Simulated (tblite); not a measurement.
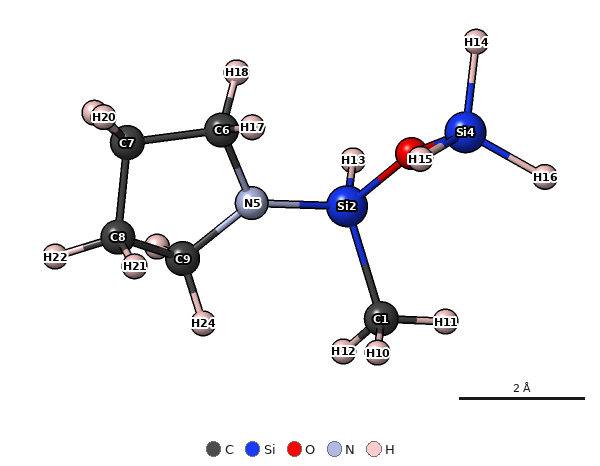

Figure 1. The structure (ball-and-stick view, seen at a tilt; atoms are numbered from 1 in the order of the input). Bond lengths as drawn: C–C 1.52 to 1.53 Å, C–H 1.08 to 1.10 Å, C–N 1.45 to 1.46 Å, C–Si 1.89 Å, H–Si 1.46 to 1.47 Å, N–Si 1.71 Å and O–Si 1.61 to 1.63 Å.

# Run report: C₅H₁₅NOSi₂, frequency calculation

C₅H₁₅NOSi₂, SMILES C[Si@H](O[SiH3])N1CCCC1, computed with GFN2-xTB harmonic vibrations, gas phase (tblite 0.8.0).

It belongs to a series of runs on one base structure; here: constitutional isomer.

### Log
```
mode    cm-1     km/mol
  1     -33.1      0.18
  2      15.0      0.05
  3      40.0      0.20
  4      45.7      0.47
  5      61.8      1.38
  6     120.1      0.82
  7     128.4      0.45
  8     155.7      1.53
  9     185.2      4.95
 10     242.8      0.79
 11     268.4     33.35
 12     274.3      9.89
 13     440.8     17.35
 14     560.6      4.88
 15     575.1      1.75
 16     603.6     60.14
 17     618.0     48.53
 18     651.4    126.34
 19     702.1    121.13
 20     749.9     27.07
 21     770.0    190.84
 22     781.1     10.52
 23     792.3    358.99
 24     815.6    511.28
 25     830.5    135.45
 26     845.3     42.89
 27     866.5     10.09
 28     894.4      7.13
 29     941.6      2.68
 30     987.3      1.91
 31    1010.5      2.40
 32    1078.8     30.79
 33    1093.2    662.41
 34    1109.6     34.46
 35    1129.4      9.85
 36    1145.7     25.42
 37    1181.5     40.73
 38    1207.2     49.49
 39    1218.9     21.79
 40    1241.8     74.95
 41    1288.8      0.47
 42    1312.9      1.10
 43    1320.1      0.79
 44    1326.5     50.42
 45    1375.1     18.98
 46    1476.3      0.49
 47    1485.9      0.54
 48    1489.6      0.18
 49    1497.5      0.37
 50    1502.9      2.32
 51    1509.6      0.41
 52    2170.5    293.16
 53    2227.7    416.67
 54    2247.2    366.21
 55    2269.2    138.70
 56    2847.4     82.51
 57    2899.7     45.14
 58    2947.0     50.42
 59    2979.4     39.92
 60    2982.5     12.08
 61    2999.4     80.33
 62    3012.5     40.47
 63    3017.0     61.46
 64    3033.7     28.74
 65    3050.9     49.21
 66    3055.1     18.42
```

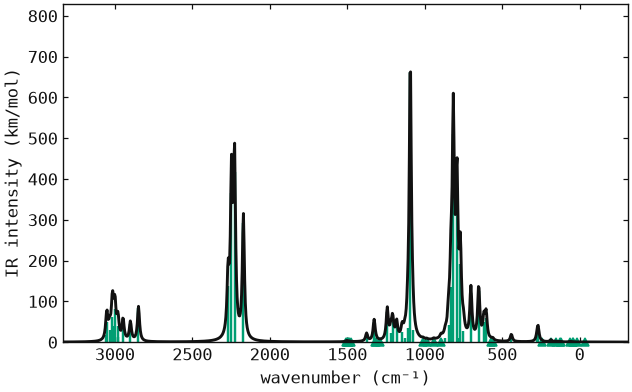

Figure 2. Harmonic infrared spectrum, unscaled: sticks (degenerate modes added up, dark ones marked on the axis) with a Lorentzian envelope of 16 cm⁻¹ full width, scaled to the tallest stick; imaginary modes are drawn at negative wavenumbers. 66 modes from 33i to 3055 cm⁻¹, 1 imaginary beyond 8i (33i cm⁻¹): not a clean minimum; so soft a mode can be a shallow saddle, an incomplete relaxation or noise of the force constants. The strongest line is at 1093 cm⁻¹ (662 km/mol).

This output came from the following input.

### The input
```
{"job": {"kind": "ir", "xc": "GFN2-xTB", "basis": "xTB"}, "charge": 0, "multiplicity": 1}
C      1.247700    -2.334459    -0.810760
Si     1.005843    -0.470746    -1.036146
O      2.208273     0.375309    -0.338751
Si     3.182927     0.851990     0.855335
N     -0.451423     0.007916    -0.278695
C     -0.703028     1.373709     0.161416
C     -2.215734     1.468573     0.371733
C     -2.614236     0.017237     0.624463
C     -1.699849    -0.724420    -0.344115
H      1.149884    -2.635406     0.228479
H      2.236807    -2.627274    -1.147332
H      0.526371    -2.898599    -1.392426
H      1.151531    -0.065526    -2.443900
H      3.581202     2.208244     0.483910
H      2.462177     0.833910     2.129870
H      4.315783    -0.073233     0.895276
H     -0.161599     1.552821     1.097008
H     -0.344317     2.101605    -0.570653
H     -2.700674     1.829861    -0.536392
H     -2.477422     2.132458     1.193638
H     -2.376190    -0.264617     1.650387
H     -3.669169    -0.174512     0.438457
H     -2.124596    -0.696986    -1.358531
H     -1.541998    -1.768090    -0.070509
```

The first line tells a small driver script what to run in tblite; the rest is the geometry in Å.

Run as:
```bash
OMP_NUM_THREADS=1 python <driver script> task.json out
```

### Results in brief

- outcome: converged
- total energy: −787.6921 eV
- zero-point energy: 119.6620 kcal/mol
- hardware: 1 CPU thread, shared host
- peak memory: 0.18 GiB
